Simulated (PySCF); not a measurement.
## Two runs on GeH₄S

System: GeH₄S.
Method of run A: RKS PBE0-D4/def2-TZVPP, density fitting (PySCF 2.14.0).

The geometry comes from this level: PBE0-D4/def2-TZVP. Text and figures count atoms from 1; the logs count them from 0 in places.

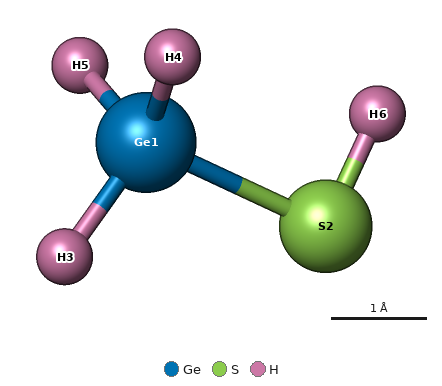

Figure 1. The input geometry (ball-and-stick view, seen at a tilt; atoms are numbered from 1 in the order of the input). Sticks mark near contacts. Bond lengths as drawn: Ge–H 1.53 to 1.54 Å, Ge–S 2.22 Å and H–S 1.34 Å.

### The input, run A
```python
import json, numpy as np
from pyscf import gto, scf, dft, mp, cc
EV, BOHR = 27.211386245988, 0.529177210903
mol = gto.M(atom="""
Ge -0.421967 -0.896314 0.445836
S 1.499339 0.154810 0.832270
H -0.146294 -1.785152 -0.772184
H -0.822311 -1.751416 1.658024
H -1.532587 0.119097 0.135279
H 1.021534 0.875866 1.859617
""", basis="def2-tzvpp", charge=0, spin=0, max_memory=7225, verbose=0)
def mean_field(mol, dm=None):
    mf = dft.RKS(mol, xc="pbe0").density_fit()
    mf.conv_tol = 1e-9; mf.grids.level = 4
    mf.kernel(dm0=dm)
    if not mf.converged: mf = mf.newton().run(mf.mo_coeff, mf.mo_occ)
    assert mf.converged
    return mf
def d4(mol):
    from pyscf.dispersion.dftd4 import DFTD4Dispersion
    real = gto.M(atom=[(mol.atom_pure_symbol(i), mol.atom_coord(i)) for i in range(6)], unit='B', charge=mol.charge, spin=None, basis='def2-svp', verbose=0)
    r = DFTD4Dispersion(real, xc="pbe0", atm=True).get_dispersion(grad=True); return r["energy"], r["gradient"]
def energy_and_gradient(mol, dm=None):
    mf = mean_field(mol, dm); e, g = d4(mol)
    return mf, (mf.e_tot + e) * EV, (mf.nuc_grad_method().kernel()[:6] + g) * EV / BOHR
out = {}
mf = mean_field(mol); e = d4(mol)[0]
out.update(energy=(mf.e_tot + e) * EV, converged=True, dispersion=e * EV)
out['s2'] = mf.spin_square()[0]; out['nelec'] = mol.nelec
print(f"Total energy {out['energy']:.6f} eV, <S^2> {out['s2']:.4f}")
json.dump(out, open("out.json", "w"), default=float)
```

Launched with:
```bash
OMP_NUM_THREADS=4 python run.py
```

Hardware: 4 threads of Intel Xeon, 31 GiB of memory available, shared host.

### Output (run A)
```
Total energy -67408.695262 eV, <S^2> 0.0000
```

For run B the input was changed thus:
```diff
-    mf = dft.RKS(mol, xc="pbe0").density_fit()
+    mf = dft.RKS(mol, xc="pbe").density_fit()
-    r = DFTD4Dispersion(real, xc="pbe0", atm=True).get_dispersion(grad=True); return r["energy"], r["gradient"]
+    r = DFTD4Dispersion(real, xc="pbe", atm=True).get_dispersion(grad=True); return r["energy"], r["gradient"]
```

How does run B compare with run A?

The total energies belong to different models, so their difference says nothing on which is more stable or more accurate. The functional changes from PBE0 to PBE.

### Output (run B)
```
Total energy -67406.204971 eV, <S^2> 0.0000
```

### The two runs side by side

```csv
quantity,run A,run B
outcome,converged,converged
total energy (hartree),−2477.223860,−2477.132343
basis functions,146,146
wall time (shared host),4.3 s,4.8 s
```
